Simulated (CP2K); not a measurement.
# NEXAFS of methoxyacetonitrile from linear-response TDDFT, part 2 of 2

Where do the core excitations of methoxyacetonitrile lie (C K edge), and which settings decide that?

CP2K 2026.2; core excitations of methoxyacetonitrile by linear-response TDDFT with core-valence separation.

So far. Step 2 (Geometry): The optimisation converged. Bond lengths (Å): C1–O2 1.437, O2–C3 1.421, C3–C4 1.478, C4–N5 1.165, C–H 1.095 to 1.107.

**4. GW2X correction, C K edge**

Level of this step: core excitations by linear-response TDDFT with core-valence separation, all-electron GAPW, PBEh(45%), GW2X correction of the core level (CP2K).

Changed: GW2X switched on. The orbitals of the earlier run with this functional and basis are copied in, so most of the SCF is skipped.

run.inp reads:

```
&GLOBAL
  PROJECT mol
  RUN_TYPE ENERGY
  PRINT_LEVEL LOW
  PREFERRED_DIAG_LIBRARY SCALAPACK
&END GLOBAL
&FORCE_EVAL
  &DFT
    BASIS_SET_FILE_NAME EMSL_BASIS_SETS
    POTENTIAL_FILE_NAME POTENTIAL
    AUTO_BASIS RI_XAS MEDIUM
    CHARGE 0
    &MGRID
      CUTOFF 300
      REL_CUTOFF 50
      NGRIDS 5
    &END MGRID
    &QS
      METHOD GAPW
    &END QS
    &POISSON
      PERIODIC NONE
      PSOLVER WAVELET
    &END POISSON
    &SCF
      SCF_GUESS RESTART
      EPS_SCF 1.0E-07
      MAX_SCF 60
    &END SCF
    &XC
      &XC_FUNCTIONAL
        &HYB_GGA_XC_PBEH
          _BETA 0.45
        &END HYB_GGA_XC_PBEH
      &END XC_FUNCTIONAL
      &HF
        FRACTION 0.45
        &MEMORY
          MAX_MEMORY 4800
        &END MEMORY
      &END HF
    &END XC
    &XAS_TDP
      &DONOR_STATES
        DEFINE_EXCITED BY_INDEX
        ATOM_LIST 1 3 4
        STATE_TYPES 1s 1s 1s
        N_SEARCH 5
        LOCALIZE
      &END DONOR_STATES
      TAMM_DANCOFF T
      N_EXCITED 30
      GRID C 150 200
      &KERNEL
        RI_REGION 3
        &XC_FUNCTIONAL
          &HYB_GGA_XC_PBEH
            _BETA 0.45
          &END HYB_GGA_XC_PBEH
        &END XC_FUNCTIONAL
        &EXACT_EXCHANGE
          FRACTION 0.45
        &END EXACT_EXCHANGE
      &END KERNEL
      &GW2X
      &END GW2X
    &END XAS_TDP
    &LOCALIZE
    &END LOCALIZE
  &END DFT
  &SUBSYS
    &CELL
      ABC 13 13 13
      PERIODIC NONE
    &END CELL
    &TOPOLOGY
      &CENTER_COORDINATES
      &END CENTER_COORDINATES
    &END TOPOLOGY
    &COORD
      C    -1.310316    0.078065    0.461575
      O    -0.516829   -0.818159   -0.333872
      C     0.692960   -0.224358   -0.784341
      C     1.655902    0.042711    0.304231
      N     2.405750    0.246449    1.171757
      H    -0.776549    0.383358    1.376511
      H    -1.588123    0.976265   -0.116986
      H    -2.215285   -0.474784    0.734380
      H     1.147601   -0.933265   -1.490128
      H     0.504889    0.723719   -1.323126
    &END COORD
    &KIND C
      BASIS_SET aug-cc-pVDZ
      POTENTIAL ALL
    &END KIND
    &KIND O
      BASIS_SET aug-cc-pVDZ
      POTENTIAL ALL
    &END KIND
    &KIND N
      BASIS_SET aug-cc-pVDZ
      POTENTIAL ALL
    &END KIND
    &KIND H
      BASIS_SET aug-cc-pVDZ
      POTENTIAL ALL
    &END KIND
  &END SUBSYS
&END FORCE_EVAL
```

The run is started by

```sh
> OMP_NUM_THREADS=2 cp2k.psmp -i run.inp -o run.out
```

Numbers of over 12 decimals in the logs are rounded to 6 here.

Log:

```text
 [... SCF ...]
 Total energy:                                              -247.017520
 [...]
  # Start of calculations for donor state of type 1s for atom   3 of kind C
    The following localized MO(s) have been associated with the donor state(s)
    based on the overlap with the components of a minimal STO basis:
                                             Spin   MO index     overlap(sum)
                                                1          3          0.99441
    The next best overlap for spin 1 is 0.00000 for MO with index    1
    Mulliken population analysis retricted to the associated MO(s) yields:
                                                  Spin  MO index     charge
                                                     1         3      0.994
    - GW2X correction for donor MO with spin  1 and MO index    3:
                             iteration                convergence (eV)
                                     1                       11.428486
                                     2                        1.281148
                                     3                        0.007935
      Final GW2X shift for this donor MO (eV):   6.362572
    Calculations done:
    First singlet XAS excitation energy (eV):                291.541978
    Ionization potentials for XPS (GW2X):                    295.230832
  # Start of calculations for donor state of type 1s for atom   4 of kind C
    The following localized MO(s) have been associated with the donor state(s)
    based on the overlap with the components of a minimal STO basis:
                                             Spin   MO index     overlap(sum)
                                                1          5          0.99644
    The next best overlap for spin 1 is 0.00000 for MO with index    1
    Mulliken population analysis retricted to the associated MO(s) yields:
                                                  Spin  MO index     charge
                                                     1         5      0.997
    - GW2X correction for donor MO with spin  1 and MO index    5:
                             iteration                convergence (eV)
                                     1                       11.000410
[...]
Final GW2X shift for this donor MO (eV):   6.674665
    Calculations done:
    First singlet XAS excitation energy (eV):                288.896471
    Ionization potentials for XPS (GW2X):                    294.076277
  # Computing the RI 3-center Exchange integrals for batch    2(/   2) of 1 atoms of kind: C
  # Start of calculations for donor state of type 1s for atom   1 of kind C
    The following localized MO(s) have been associated with the donor state(s)
    based on the overlap with the components of a minimal STO basis:
                                             Spin   MO index     overlap(sum)
                                                1          4          0.99421
    The next best overlap for spin 1 is 0.00000 for MO with index    1
    Mulliken population analysis retricted to the associated MO(s) yields:
                                                  Spin  MO index     charge
                                                     1         4      0.994
    - GW2X correction for donor MO with spin  1 and MO index    4:
                             iteration                convergence (eV)
[...]
2                        1.228814
                                     3                        0.007332
      Final GW2X shift for this donor MO (eV):   6.644475
    Calculations done:
    First singlet XAS excitation energy (eV):                291.268836
    Ionization potentials for XPS (GW2X):                    294.188315
  !===========================================================================!
  !     End of TDDFPT driven X-rays absorption spectroscopy calculations      !
  !===========================================================================!
 ENERGY| Total FORCE_EVAL ( QS ) energy [hartree]           -245.811830
```

Elapsed: 30 s, on 2 threads of Arm Neoverse V1, shared host; peak memory 1.6 GiB.

The closing ENERGY line (-245.812 Ha) differs from the SCF total energy (-247.018 Ha); it is printed after the GW2X step and isn't used here.

Against PBEh(45%) in aug-cc-pVDZ, the leading lines move by +6.65 eV (C1, to 291.27), +6.36 eV (C3, to 291.54) and +6.68 eV (C4, to 288.90).

| atom | GW2X shift (eV) | core ionisation energy (eV) | leading line (eV) | term value (eV) |
| --- | --- | --- | --- | --- |
| C1 | 6.64 | 294.19 | 291.27 | 2.92 |
| C3 | 6.36 | 295.23 | 291.54 | 3.69 |
| C4 | 6.67 | 294.08 | 288.90 | 5.18 |

**5. Another functional, C K edge**

Changed: functional from PBEh(45%) to PBE0.

run.inp reads:

```
&GLOBAL
  PROJECT mol
  RUN_TYPE ENERGY
  PRINT_LEVEL LOW
  PREFERRED_DIAG_LIBRARY SCALAPACK
&END GLOBAL
&FORCE_EVAL
  &DFT
    BASIS_SET_FILE_NAME EMSL_BASIS_SETS
    POTENTIAL_FILE_NAME POTENTIAL
    AUTO_BASIS RI_XAS MEDIUM
    CHARGE 0
    &MGRID
      CUTOFF 300
      REL_CUTOFF 50
      NGRIDS 5
    &END MGRID
    &QS
      METHOD GAPW
    &END QS
    &POISSON
      PERIODIC NONE
      PSOLVER WAVELET
    &END POISSON
    &SCF
      SCF_GUESS ATOMIC
      EPS_SCF 1.0E-07
      MAX_SCF 60
    &END SCF
    &XC
      &XC_FUNCTIONAL
        &HYB_GGA_XC_PBEH
        &END HYB_GGA_XC_PBEH
      &END XC_FUNCTIONAL
      &HF
        FRACTION 0.25
        &MEMORY
          MAX_MEMORY 4800
        &END MEMORY
      &END HF
    &END XC
    &XAS_TDP
      &DONOR_STATES
        DEFINE_EXCITED BY_INDEX
        ATOM_LIST 1 3 4
        STATE_TYPES 1s 1s 1s
        N_SEARCH 5
        LOCALIZE
      &END DONOR_STATES
      TAMM_DANCOFF T
      N_EXCITED 30
      GRID C 150 200
      &KERNEL
        RI_REGION 3
        &XC_FUNCTIONAL
          &HYB_GGA_XC_PBEH
          &END HYB_GGA_XC_PBEH
        &END XC_FUNCTIONAL
        &EXACT_EXCHANGE
          FRACTION 0.25
        &END EXACT_EXCHANGE
      &END KERNEL
    &END XAS_TDP
    &LOCALIZE
    &END LOCALIZE
  &END DFT
  &SUBSYS
    &CELL
      ABC 13 13 13
      PERIODIC NONE
    &END CELL
    &TOPOLOGY
      &CENTER_COORDINATES
      &END CENTER_COORDINATES
    &END TOPOLOGY
    &COORD
      C    -1.310316    0.078065    0.461575
      O    -0.516829   -0.818159   -0.333872
      C     0.692960   -0.224358   -0.784341
      C     1.655902    0.042711    0.304231
      N     2.405750    0.246449    1.171757
      H    -0.776549    0.383358    1.376511
      H    -1.588123    0.976265   -0.116986
      H    -2.215285   -0.474784    0.734380
      H     1.147601   -0.933265   -1.490128
      H     0.504889    0.723719   -1.323126
    &END COORD
    &KIND C
      BASIS_SET aug-cc-pVDZ
      POTENTIAL ALL
    &END KIND
    &KIND O
      BASIS_SET aug-cc-pVDZ
      POTENTIAL ALL
    &END KIND
    &KIND N
      BASIS_SET aug-cc-pVDZ
      POTENTIAL ALL
    &END KIND
    &KIND H
      BASIS_SET aug-cc-pVDZ
      POTENTIAL ALL
    &END KIND
  &END SUBSYS
&END FORCE_EVAL
```

Log:

```text
 [... SCF ...]
 Total energy:                                              -247.004476
 [...]
  # Start of calculations for donor state of type 1s for atom   3 of kind C
    The following localized MO(s) have been associated with the donor state(s)
    based on the overlap with the components of a minimal STO basis:
                                             Spin   MO index     overlap(sum)
                                                1          3          0.99349
[...]
Mulliken population analysis retricted to the associated MO(s) yields:
                                                  Spin  MO index     charge
                                                     1         4      0.993
    Calculations done:
    First singlet XAS excitation energy (eV):                278.285827
  !===========================================================================!
  !     End of TDDFPT driven X-rays absorption spectroscopy calculations      !
  !===========================================================================!
 ENERGY| Total FORCE_EVAL ( QS ) energy [hartree]           -247.004476
```

Elapsed: 71 s, on 2 threads; peak memory 1.6 GiB; 2 min of CPU time.

Against PBEh(45%) in aug-cc-pVDZ, the leading lines move by -6.33 eV (C1, to 278.29), -6.19 eV (C3, to 278.99) and -5.42 eV (C4, to 276.80); the strength of C1's goes from 0.0310 to 0.0105, so the two may not be the same state. The next line of C1 over the strength cut lies 1.08 eV higher, against 0.78.

**6. Another basis, C K edge**

Changed: basis from aug-cc-pVDZ to pc-1.

run.inp reads:

```
&GLOBAL
  PROJECT mol
  RUN_TYPE ENERGY
  PRINT_LEVEL LOW
  PREFERRED_DIAG_LIBRARY SCALAPACK
&END GLOBAL
&FORCE_EVAL
  &DFT
    BASIS_SET_FILE_NAME EMSL_BASIS_SETS
    POTENTIAL_FILE_NAME POTENTIAL
    AUTO_BASIS RI_XAS MEDIUM
    CHARGE 0
    &MGRID
      CUTOFF 300
      REL_CUTOFF 50
      NGRIDS 5
    &END MGRID
    &QS
      METHOD GAPW
    &END QS
    &POISSON
      PERIODIC NONE
      PSOLVER WAVELET
    &END POISSON
    &SCF
      SCF_GUESS ATOMIC
      EPS_SCF 1.0E-07
      MAX_SCF 60
    &END SCF
    &XC
      &XC_FUNCTIONAL
        &HYB_GGA_XC_PBEH
          _BETA 0.45
        &END HYB_GGA_XC_PBEH
      &END XC_FUNCTIONAL
      &HF
        FRACTION 0.45
        &MEMORY
          MAX_MEMORY 4800
        &END MEMORY
      &END HF
    &END XC
    &XAS_TDP
      &DONOR_STATES
        DEFINE_EXCITED BY_INDEX
        ATOM_LIST 1 3 4
        STATE_TYPES 1s 1s 1s
        N_SEARCH 5
        LOCALIZE
      &END DONOR_STATES
      TAMM_DANCOFF T
      N_EXCITED 30
      GRID C 150 200
      &KERNEL
        RI_REGION 3
        &XC_FUNCTIONAL
          &HYB_GGA_XC_PBEH
            _BETA 0.45
          &END HYB_GGA_XC_PBEH
        &END XC_FUNCTIONAL
        &EXACT_EXCHANGE
          FRACTION 0.45
        &END EXACT_EXCHANGE
      &END KERNEL
    &END XAS_TDP
    &LOCALIZE
    &END LOCALIZE
  &END DFT
  &SUBSYS
    &CELL
      ABC 13 13 13
      PERIODIC NONE
    &END CELL
    &TOPOLOGY
      &CENTER_COORDINATES
      &END CENTER_COORDINATES
    &END TOPOLOGY
    &COORD
      C    -1.310316    0.078065    0.461575
      O    -0.516829   -0.818159   -0.333872
      C     0.692960   -0.224358   -0.784341
      C     1.655902    0.042711    0.304231
      N     2.405750    0.246449    1.171757
      H    -0.776549    0.383358    1.376511
      H    -1.588123    0.976265   -0.116986
      H    -2.215285   -0.474784    0.734380
      H     1.147601   -0.933265   -1.490128
      H     0.504889    0.723719   -1.323126
    &END COORD
    &KIND C
      BASIS_SET pc-1
      POTENTIAL ALL
    &END KIND
    &KIND O
      BASIS_SET pc-1
      POTENTIAL ALL
    &END KIND
    &KIND N
      BASIS_SET pc-1
      POTENTIAL ALL
    &END KIND
    &KIND H
      BASIS_SET pc-1
      POTENTIAL ALL
    &END KIND
  &END SUBSYS
&END FORCE_EVAL
```

Log:

```text
 [... SCF ...]
 Total energy:                                              -246.931532
 [...]
  # Start of calculations for donor state of type 1s for atom   3 of kind C
    The following localized MO(s) have been associated with the donor state(s)
    based on the overlap with the components of a minimal STO basis:
                                             Spin   MO index     overlap(sum)
                                                1          3          0.99827
[...]
Mulliken population analysis retricted to the associated MO(s) yields:
                                                  Spin  MO index     charge
                                                     1         4      1.000
    Calculations done:
    First singlet XAS excitation energy (eV):                284.580349
  !===========================================================================!
  !     End of TDDFPT driven X-rays absorption spectroscopy calculations      !
  !===========================================================================!
 ENERGY| Total FORCE_EVAL ( QS ) energy [hartree]           -246.931532
```

The job ended after 44 s (2 threads; peak memory 1.2 GiB; 69 s of CPU time).

Against PBEh(45%) in aug-cc-pVDZ, the leading lines move by -0.04 eV (C1, to 284.58), -0.19 eV (C3, to 284.99) and -0.34 eV (C4, to 281.88); the strength of C1's goes from 0.0310 to 0.0370. The next line of C1 over the strength cut lies 1.34 eV higher, against 0.78.

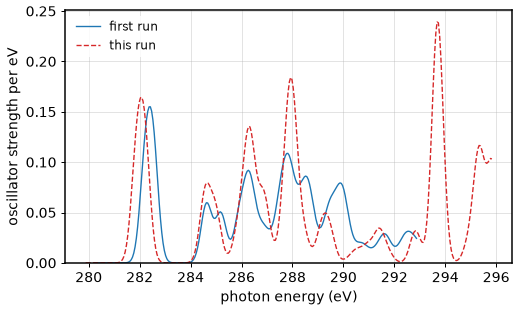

This run beside the first.

**7. Full TDDFT, C K edge**

Changed: the Tamm–Dancoff approximation dropped. The orbitals of the earlier run with this functional and basis are copied in, so most of the SCF is skipped.

run.inp reads:

```
&GLOBAL
  PROJECT mol
  RUN_TYPE ENERGY
  PRINT_LEVEL LOW
  PREFERRED_DIAG_LIBRARY SCALAPACK
&END GLOBAL
&FORCE_EVAL
  &DFT
    BASIS_SET_FILE_NAME EMSL_BASIS_SETS
    POTENTIAL_FILE_NAME POTENTIAL
    AUTO_BASIS RI_XAS MEDIUM
    CHARGE 0
    &MGRID
      CUTOFF 300
      REL_CUTOFF 50
      NGRIDS 5
    &END MGRID
    &QS
      METHOD GAPW
    &END QS
    &POISSON
      PERIODIC NONE
      PSOLVER WAVELET
    &END POISSON
    &SCF
      SCF_GUESS RESTART
      EPS_SCF 1.0E-07
      MAX_SCF 60
    &END SCF
    &XC
      &XC_FUNCTIONAL
        &HYB_GGA_XC_PBEH
          _BETA 0.45
        &END HYB_GGA_XC_PBEH
      &END XC_FUNCTIONAL
      &HF
        FRACTION 0.45
        &MEMORY
          MAX_MEMORY 4800
        &END MEMORY
      &END HF
    &END XC
    &XAS_TDP
      &DONOR_STATES
        DEFINE_EXCITED BY_INDEX
        ATOM_LIST 1 3 4
        STATE_TYPES 1s 1s 1s
        N_SEARCH 5
        LOCALIZE
      &END DONOR_STATES
      TAMM_DANCOFF F
      N_EXCITED 30
      GRID C 150 200
      &KERNEL
        RI_REGION 3
        &XC_FUNCTIONAL
          &HYB_GGA_XC_PBEH
            _BETA 0.45
          &END HYB_GGA_XC_PBEH
        &END XC_FUNCTIONAL
        &EXACT_EXCHANGE
          FRACTION 0.45
        &END EXACT_EXCHANGE
      &END KERNEL
    &END XAS_TDP
    &LOCALIZE
    &END LOCALIZE
  &END DFT
  &SUBSYS
    &CELL
      ABC 13 13 13
      PERIODIC NONE
    &END CELL
    &TOPOLOGY
      &CENTER_COORDINATES
      &END CENTER_COORDINATES
    &END TOPOLOGY
    &COORD
      C    -1.310316    0.078065    0.461575
      O    -0.516829   -0.818159   -0.333872
      C     0.692960   -0.224358   -0.784341
      C     1.655902    0.042711    0.304231
      N     2.405750    0.246449    1.171757
      H    -0.776549    0.383358    1.376511
      H    -1.588123    0.976265   -0.116986
      H    -2.215285   -0.474784    0.734380
      H     1.147601   -0.933265   -1.490128
      H     0.504889    0.723719   -1.323126
    &END COORD
    &KIND C
      BASIS_SET aug-cc-pVDZ
      POTENTIAL ALL
    &END KIND
    &KIND O
      BASIS_SET aug-cc-pVDZ
      POTENTIAL ALL
    &END KIND
    &KIND N
      BASIS_SET aug-cc-pVDZ
      POTENTIAL ALL
    &END KIND
    &KIND H
      BASIS_SET aug-cc-pVDZ
      POTENTIAL ALL
    &END KIND
  &END SUBSYS
&END FORCE_EVAL
```

Log:

```text
 [... SCF ...]
 Total energy:                                              -247.017520
 [...]
  # Start of calculations for donor state of type 1s for atom   3 of kind C
    The following localized MO(s) have been associated with the donor state(s)
    based on the overlap with the components of a minimal STO basis:
                                             Spin   MO index     overlap(sum)
                                                1          3          0.99441
[...]
Mulliken population analysis retricted to the associated MO(s) yields:
                                                  Spin  MO index     charge
                                                     1         4      0.994
    Calculations done:
    First singlet XAS excitation energy (eV):                284.623455
  !===========================================================================!
  !     End of TDDFPT driven X-rays absorption spectroscopy calculations      !
  !===========================================================================!
 ENERGY| Total FORCE_EVAL ( QS ) energy [hartree]           -247.017520
```

Run time: 28 s. Hardware: 2 threads; peak memory 1.6 GiB; 48 s of CPU time.

Against PBEh(45%) in aug-cc-pVDZ, the leading lines stay where they were.

**8. The C K edge level by level**

| level | exact exchange (%) | C1 (eV) | C3 (eV) | C4 (eV) |
| --- | --- | --- | --- | --- |
| PBE0 | 25 | 278.29 | 278.99 | 276.80 |
| PBEh(45%) | 45 | 284.62 | 285.18 | 282.22 |
| PBEh(45%) + GW2X | 45 | 291.27 | 291.54 | 288.90 |

Leading lines.

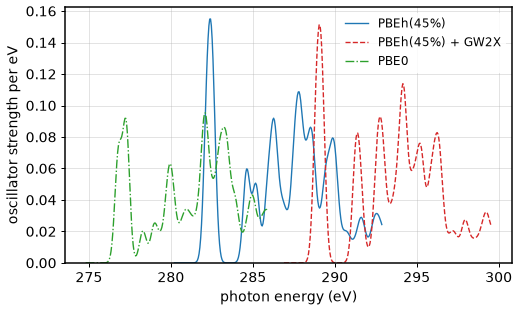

The spectrum at each level.

**9. Outcome**

| Property | Result |
| --- | --- |
| C 1s ionisation energy, PBEh(45%) + GW2X | C1 294.19, C3 295.23 and C4 294.08 eV |
| C K edge, leading lines, PBEh(45%) + GW2X | C1 291.27 eV, C3 291.54 eV and C4 288.90 eV |

In words: At the C K edge the leading line of C1 moves from 278.3 eV (PBE0) to 284.6 eV (PBEh(45%)); with GW2X it lies at 291.3 eV (PBEh(45%)). At PBEh(45%) + GW2X the leading lines run from C4 (bonded to C and N) to C3 (bonded to C, O and 2 H) over 2.64 eV. Lines are vertical, at one geometry, with no vibrational structure. GW2X ionisation energies and lines can be off by 1 to 2 eV either way, and a good line position may hide errors that cancel. These values hold no scalar relativity, about 0.1 eV for C 1s. Rydberg lines, and the discretised continuum above threshold, depend on the basis and the box.

[Banner, clock and machine lines of the logs are left out without a mark of their own.]

[Logs are printed without paths, hosts, clocks, repeated set-up lines and the standing remarks that a program may print on its own settings, such as how far it seeks lower states.]

[Hosts, paths, dates, database ids (printed as entryN), source tags and the programs' standing remarks are cut or masked in the printed files.]
